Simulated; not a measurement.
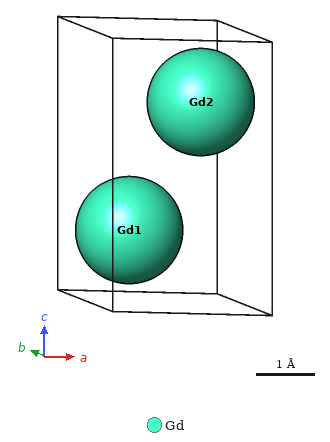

**Figure 1.** The starting structure (spheres-only view of the cell of the calculation, seen slightly off an axis; atoms are numbered from 1 in the order of the input). An atom can appear more than once, as a periodic image.

## Geometry relaxation of Gd (part 1 of 2)

- system: Gd (P6₃/mmc, 2 atoms in the cell)
- method: DFT, PBE, all-electron LAPW, scalar-relativistic, spin-polarised

It belongs to a series of runs on one base structure; here: hcp relaxed under pressure, LAPW. Figures and captions count atoms from 1; the log counts them from 0 in places.

The program's output
```
The last accepted step is kept in [file] (removed where the run ends without a failure and the disk answers)
LAPW: plane waves up to 9.348 Å⁻¹, error target 5.0e-4 eV per atom; small_component_spin mean_spin; Gd in spheres of 1.359 Å, 36 of its electrons in bands, Dirac shells [] (how accurate: hamiltonian.pseudopotentials.lapw.basis_error, Limitations)
Engine: dft, aarch64-unknown-linux-gnu
Pseudopotentials: kind: all_electron
Pseudopotential: Gd, LAPW, valence charge 36, lapw/all_electron/scalar/gaussian/Gd, Koelling and Harmon's equation, gaussian nucleus
Functional definition: PBE
  parameter kappa = 0.804
  parameter beta = 0.06672455060314922
  exchange = pbe_x(kappa = kappa, mu = beta*pi^2/3)
  correlation = pbe_c(beta = beta)
Crystal: 2 atoms, lattice volume = 32.383 Å³
Basis set: ecut = 332.9056366088021 eV, 417 PW (Γ), exchange–correlation at level 2
Bands: 52, of which v1, the nominal top of the filled ones, is band 36 counted from 1 (35 counted from 0)
Symmetry: 24 space group operations
Space group: P63/mmc (ITA 194), of the structure as read, at distance tolerance 3.2e-5 Å
Magnetic group: BNS 194.263 (UNI 1493), of the structure as read, at distance tolerance 3.2e-5 Å
k-points: 150 of 2304
Non-local potential: Gd, projectors of the file, none
Initial density: superposition of atomic densities (chi_scale 0.1, normalization cell)
Starting moments: Σ|m| = 14 μB on 2 of 2 sites
Initial wavefunctions: plane waves of lowest kinetic energy (no species holds an atomic orbital)
Functional: x = pbe(κ = 0.804, μ = 0.2195149727645171), c = pbe(β = 0.06672455060314922)
iter 1 solved again at ethr=4.26e-5 eV; its pass at ethr=1.00e-1 eV (dr2=3.07e-2 eV) is discarded
SCF iter   1: F=—  HF=-613382.059282 eV  |F-HF|=—  |Δ(HF+E_count)|=         —  Δρ=9.90e-3 (↑9.90e-3 ↓7.07e-3)  dr2=3.08e-2  dr2_m=1.26e-2  M=13.686 μB ∫|m|=13.686 μB  β_m=0.30  ethr=4.26e-5  ⟨swp⟩=3.0  Hψ=102559  notcnv=0
Mixer restart at iter 1: flushing history
preconditioner: auto → Kerker (q_TF=auto, 3.117 Å⁻¹)  [metal: Δε(μ)=0.002 eV  Ē_g=14.371 eV  σ=0.050 eV  W_gap=0.01  n_scr=22 (ndim 8)  ℏωp=36.9 eV  f_vac=0.000  D(μ)=2.36/eV (n_scr^D=22)]
spin=Collinear: Kerker preconditioning applied to the charge; magnetization (m = ρ↑ − ρ↓) channel mixes plain (no charge-response kernel on spin).
SCF iter   2: F=—  HF=-613381.984725 eV  |F-HF|=—  |Δ(HF+E_count)|=   7.46e-2  Δρ=6.33e-3 (↑6.33e-3 ↓5.25e-3)  dr2=1.70e-2  dr2_m=5.50e-3  M=13.702 μB ∫|m|=13.702 μB  β_m=0.49  ethr=4.26e-5  ⟨swp⟩=2.0  Hψ=44993  notcnv=0
SCF iter   3: F=—  HF=-613381.965675 eV  |F-HF|=—  |Δ(HF+E_count)|=   1.90e-2  Δρ=2.58e-3 (↑2.58e-3 ↓2.15e-3)  dr2=5.21e-3  dr2_m=3.55e-4  M=13.719 μB ∫|m|=13.719 μB  β_m=0.46  ethr=2.36e-5  ⟨swp⟩=2.0  Hψ=45943  notcnv=0
SCF iter   4: F=—  HF=-613381.957242 eV  |F-HF|=—  |Δ(HF+E_count)|=   8.43e-3  Δρ=1.16e-3 (↑1.12e-3 ↓1.16e-3)  dr2=1.59e-3  dr2_m=3.59e-5  M=13.738 μB ∫|m|=13.738 μB  β_m=0.60  ethr=7.24e-6  ⟨swp⟩=2.1  Hψ=44919  notcnv=0
SCF iter   5: F=—  HF=-613381.957442 eV  |F-HF|=—  |Δ(HF+E_count)|=         —  Δρ=6.38e-4 (↑6.29e-4 ↓6.38e-4)  dr2=5.03e-4  dr2_m=9.86e-6  M=13.747 μB ∫|m|=13.747 μB  β_m=0.80  ethr=2.20e-6  ⟨swp⟩=2.0  Hψ=44861  notcnv=0
the basis was enlarged: its passes take 3.7 MiB over the memory plan, 2 of 2 planned eigensolver slots
iter 6 solved again at ethr=1.56e-8 eV; its pass at ethr=6.98e-7 eV (dr2=1.12e-5 eV) is discarded
SCF iter   6: F=—  HF=-613381.957529 eV  |F-HF|=—  |Δ(HF+E_count)|=   8.68e-5  Δρ=1.02e-4 (↑9.80e-5 ↓1.02e-4)  dr2=1.12e-5  dr2_m=4.98e-7  M=13.757 μB ∫|m|=13.757 μB  β_m=0.88  ethr=1.56e-8  ⟨swp⟩=2.0  Hψ=74711  notcnv=0
SCF iter   7: F=—  HF=-613381.957548 eV  |F-HF|=—  |Δ(HF+E_count)|=   1.98e-5  Δρ=3.52e-5 (↑2.88e-5 ↓3.52e-5)  dr2=9.76e-7  dr2_m=8.45e-8  M=13.759 μB ∫|m|=13.759 μB  β_m=0.92  ethr=1.56e-8  ⟨swp⟩=2.1  Hψ=44901  notcnv=0
SCF iter   8: F=—  HF=-613381.957554 eV  |F-HF|=—  |Δ(HF+E_count)|=   5.83e-6  Δρ=1.88e-5 (↑1.33e-5 ↓1.88e-5)  dr2=2.59e-7  dr2_m=2.41e-8  M=13.760 μB ∫|m|=13.760 μB  β_m=0.96  ethr=1.36e-9  ⟨swp⟩=2.9  Hψ=45833  notcnv=0
SCF iter   9: F=—  HF=-613381.957556 eV  |F-HF|=—  |Δ(HF+E_count)|=   2.20e-6  Δρ=9.43e-6 (↑6.62e-6 ↓9.43e-6)  dr2=6.48e-8  dr2_m=7.37e-9  M=13.760 μB ∫|m|=13.760 μB  β_m=0.98  ethr=3.59e-10  ⟨swp⟩=3.0  Hψ=46221  notcnv=0
SCF iter  10: F=—  HF=-613381.957557 eV  |F-HF|=—  |Δ(HF+E_count)|=   7.42e-7  Δρ=2.10e-6 (↑1.76e-6 ↓2.10e-6)  dr2=2.15e-9  dr2_m=3.99e-10  M=13.761 μB ∫|m|=13.761 μB  β_m=0.99  ethr=9.00e-11  ⟨swp⟩=3.0  Hψ=46071  notcnv=0
SCF iter  11: F=-613381.957557 eV  HF=-613381.957557 eV  |F-HF|=1.28e-9  |Δ(HF+E_count)|=   1.75e-8  Δρ=6.59e-7 (↑5.37e-7 ↓6.59e-7)  dr2=3.18e-10  dr2_m=9.46e-12  M=13.761 μB ∫|m|=13.761 μB  ethr=1.16e-11 (applied; sched 2.99e-12)  ⟨swp⟩=2.1  Hψ=44874  notcnv=0
SCF 1 converged in 11 iterations: F = -613381.957557 eV  dr2 = 3.18e-10
relax step   1: F+E_penalty+E_count = -613381.95755712 eV  Δ(F+E_penalty+E_count) = +0.000e0 eV  max|allowed force component| = 3.701e-17 eV/Å  Δτ_max = 0.0000 Å  P = +70.046 GPa  Ω = 32.383 Å³  (11 SCF iters, accepted)
Crystal: 2 atoms, lattice volume = 32.404 Å³
Basis set: ecut = 332.76099843015044 eV, 417 PW (Γ), exchange–correlation at level 2
Initial density: handed on by an earlier stage of this run
Starting moments: Σ|m| = 14 μB on 2 of 2 sites; this step starts from the density that it was given
Initial wavefunctions: those handed on with the density
iter 1 solved again at ethr=3.64e-9 eV; its pass at ethr=1.00e-1 eV (dr2=2.62e-6 eV) is discarded
SCF iter   1: F=—  HF=-613381.966724 eV  |F-HF|=—  |Δ(HF+E_count)|=         —  Δρ=1.04e-4 (↑6.08e-5 ↓1.04e-4)  dr2=2.16e-6  dr2_m=1.35e-6  M=13.757 μB ∫|m|=13.757 μB  β_m=0.65  ethr=3.64e-9  ⟨swp⟩=4.1  Hψ=81172  notcnv=0
preconditioner: auto → Kerker (q_TF=auto, 3.117 Å⁻¹)  [metal: Δε(μ)=0.005 eV  Ē_g=14.449 eV  σ=0.050 eV  W_gap=0.02  n_scr=22 (ndim 8)  ℏωp=36.9 eV  f_vac=0.000  D(μ)=2.35/eV (n_scr^D=22)]
spin=Collinear: Kerker preconditioning applied to the charge; magnetization (m = ρ↑ − ρ↓) channel mixes plain (no charge-response kernel on spin).
SCF iter   2: F=—  HF=-613381.966714 eV  |F-HF|=—  |Δ(HF+E_count)|=   9.69e-6  Δρ=4.66e-5 (↑4.66e-5 ↓2.38e-5)  dr2=6.86e-7  dr2_m=1.02e-7  M=13.757 μB ∫|m|=13.757 μB  β_m=0.35  ethr=3.00e-9  ⟨swp⟩=3.0  Hψ=48018  notcnv=0
iter 3 solved again at ethr=4.86e-11 eV; its pass at ethr=9.53e-10 eV (dr2=3.50e-8 eV) is discarded
SCF iter   3: F=—  HF=-613381.966712 eV  |F-HF|=—  |Δ(HF+E_count)|=   2.28e-6  Δρ=1.85e-5 (↑1.46e-5 ↓1.85e-5)  dr2=3.50e-8  dr2_m=7.26e-8  M=13.758 μB ∫|m|=13.758 μB  β_m=0.46  ethr=4.86e-11  ⟨swp⟩=2.0  Hψ=77868  notcnv=0
SCF iter   4: F=—  HF=-613381.966741 eV  |F-HF|=—  |Δ(HF+E_count)|=   2.93e-5  Δρ=1.33e-5 (↑1.03e-5 ↓1.33e-5)  dr2=1.82e-8  dr2_m=3.47e-8  M=13.759 μB ∫|m|=13.759 μB  β_m=0.57  ethr=4.86e-11  ⟨swp⟩=3.4  Hψ=48233  notcnv=0
SCF iter   5: F=—  HF=-613381.966753 eV  |F-HF|=—  |Δ(HF+E_count)|=   1.14e-5  Δρ=1.72e-5 (↑1.27e-5 ↓1.72e-5)  dr2=3.04e-8  dr2_m=5.61e-8  M=13.759 μB ∫|m|=13.759 μB  β_m=0.78  ethr=2.52e-11  ⟨swp⟩=3.4  Hψ=48351  notcnv=0
SCF iter   6: F=—  HF=-613381.966763 eV  |F-HF|=—  |Δ(HF+E_count)|=   9.96e-6  Δρ=2.05e-5 (↑1.44e-5 ↓2.05e-5)  dr2=5.07e-8  dr2_m=7.52e-8  M=13.760 μB ∫|m|=13.760 μB  β_m=0.42  ethr=2.52e-11  ⟨swp⟩=3.3  Hψ=48196  notcnv=0
SCF iter   7: F=—  HF=-613381.966764 eV  |F-HF|=—  |Δ(HF+E_count)|=   9.76e-7  Δρ=5.87e-6 (↑4.92e-6 ↓5.87e-6)  dr2=8.26e-9  dr2_m=6.71e-9  M=13.760 μB ∫|m|=13.760 μB  β_m=0.95  ethr=2.52e-11  ⟨swp⟩=3.1  Hψ=48069  notcnv=0
SCF iter   8: F=—  HF=-613381.966774 eV  |F-HF|=—  |Δ(HF+E_count)|=   1.07e-5  Δρ=1.51e-5 (↑1.04e-5 ↓1.51e-5)  dr2=3.89e-8  dr2_m=3.80e-8  M=13.761 μB ∫|m|=13.761 μB  β_m=0.29  ethr=1.32e-11 (applied; sched 1.15e-11)  ⟨swp⟩=3.4  Hψ=48645  notcnv=0  recentre
SCF iter   9: F=—  HF=-613381.966768 eV  |F-HF|=—  |Δ(HF+E_count)|=   6.40e-6  Δρ=3.85e-6 (↑3.43e-6 ↓3.85e-6)  dr2=6.45e-9  dr2_m=2.65e-9  M=13.760 μB ∫|m|=13.760 μB  β_m=0.99  ethr=1.30e-11 (applied; sched 1.15e-11)  ⟨swp⟩=3.0  Hψ=48017  notcnv=0
SCF iter  10: F=—  HF=-613381.966776 eV  |F-HF|=—  |Δ(HF+E_count)|=   7.82e-6  Δρ=1.37e-5 (↑9.36e-6 ↓1.37e-5)  dr2=3.26e-8  dr2_m=3.11e-8  M=13.761 μB ∫|m|=13.761 μB  β_m=0.99  ethr=1.32e-11 (applied; sched 8.96e-12)  ⟨swp⟩=3.2  Hψ=48374  notcnv=0  recentre
SCF iter  11: F=—  HF=-613381.966777 eV  |F-HF|=—  |Δ(HF+E_count)|=   7.16e-7  Δρ=1.27e-5 (↑8.62e-6 ↓1.27e-5)  dr2=2.92e-8  dr2_m=2.63e-8  M=13.761 μB ∫|m|=13.761 μB  β_m=1.00  ethr=1.29e-11 (applied; sched 8.96e-12)  ⟨swp⟩=3.0  Hψ=48008  notcnv=0
SCF iter  12: F=—  HF=-613381.966778 eV  |F-HF|=—  |Δ(HF+E_count)|=   1.55e-6  Δρ=8.84e-6 (↑5.98e-6 ↓8.84e-6)  dr2=1.36e-8  dr2_m=1.29e-8  M=13.762 μB ∫|m|=13.762 μB  β_m=0.35  ethr=1.29e-11 (applied; sched 8.96e-12)  ⟨swp⟩=3.0  Hψ=48243  notcnv=0
SCF iter  13: F=—  HF=-613381.966778 eV  |F-HF|=—  |Δ(HF+E_count)|=   3.08e-7  Δρ=1.10e-6 (↑5.70e-7 ↓1.10e-6)  dr2=3.79e-10  dr2_m=1.14e-10  M=13.762 μB ∫|m|=13.762 μB  β_m=0.71  ethr=1.29e-11 (applied; sched 8.96e-12)  ⟨swp⟩=3.0  Hψ=48072  notcnv=0
SCF iter  14: F=—  HF=-613381.966779 eV  |F-HF|=—  |Δ(HF+E_count)|=   1.12e-6  Δρ=1.09e-6 (↑7.79e-7 ↓1.09e-6)  dr2=1.68e-10  dr2_m=2.08e-10  M=13.762 μB ∫|m|=13.762 μB  β_m=0.71  ethr=1.29e-11 (applied; sched 1.00e-12)  ⟨swp⟩=3.0  Hψ=47992  notcnv=0
SCF iter  15: F=—  HF=-613381.966779 eV  |F-HF|=—  |Δ(HF+E_count)|=   6.79e-8  Δρ=1.92e-6 (↑1.36e-6 ↓1.92e-6)  dr2=6.25e-10  dr2_m=6.37e-10  M=13.763 μB ∫|m|=13.763 μB  β_m=0.85  ethr=1.29e-11 (applied; sched 1.00e-12)  ⟨swp⟩=3.0  Hψ=48061  notcnv=0  recentre
SCF iter  16: F=—  HF=-613381.966780 eV  |F-HF|=—  |Δ(HF+E_count)|=   1.43e-7  Δρ=1.25e-6 (↑8.53e-7 ↓1.25e-6)  dr2=2.44e-10  dr2_m=2.63e-10  M=13.763 μB ∫|m|=13.763 μB  β_m=0.93  ethr=1.27e-11 (applied; sched 1.00e-12)  ⟨swp⟩=3.0  Hψ=46907  notcnv=0
SCF iter  17: F=-613381.966780 eV  HF=-613381.966780 eV  |F-HF|=1.16e-10  |Δ(HF+E_count)|=   1.94e-8  Δρ=1.57e-7 (↑1.21e-7 ↓1.57e-7)  dr2=5.34e-12  dr2_m=4.41e-12  M=13.763 μB ∫|m|=13.763 μB  ethr=1.16e-11 (applied; sched 1.00e-12)  ⟨swp⟩=2.1  Hψ=44904  notcnv=0
SCF 2 converged in 17 iterations: F = -613381.966780 eV  dr2 = 5.34e-12
relax step   2: F+E_penalty+E_count = -613381.96677959 eV  Δ(F+E_penalty+E_count) = -9.222e-3 eV  max|allowed force component| = 1.943e-16 eV/Å  Δτ_max = 0.0000 Å  P = +69.908 GPa  Ω = 32.404 Å³  (17 SCF iters, rejected (line search))
Crystal: 2 atoms, lattice volume = 32.390 Å³
Basis set: ecut = 332.8578277049239 eV, 417 PW (Γ), exchange–correlation at level 2
iter 1 solved again at ethr=1.63e-9 eV; its pass at ethr=1.00e-1 eV (dr2=1.17e-6 eV) is discarded
```

Timing: the run behind this (2 atoms in its input) took 8.7 min on 2 threads of Arm Neoverse V1, with a peak memory of 1.3 GiB. Launch command: `dft run input.yaml --threads 2 --pin off --max-ram 7168MiB --backend cpu --events-out ev --progress --plain --runs-dir out`. The host was shared, and the program was a development build.
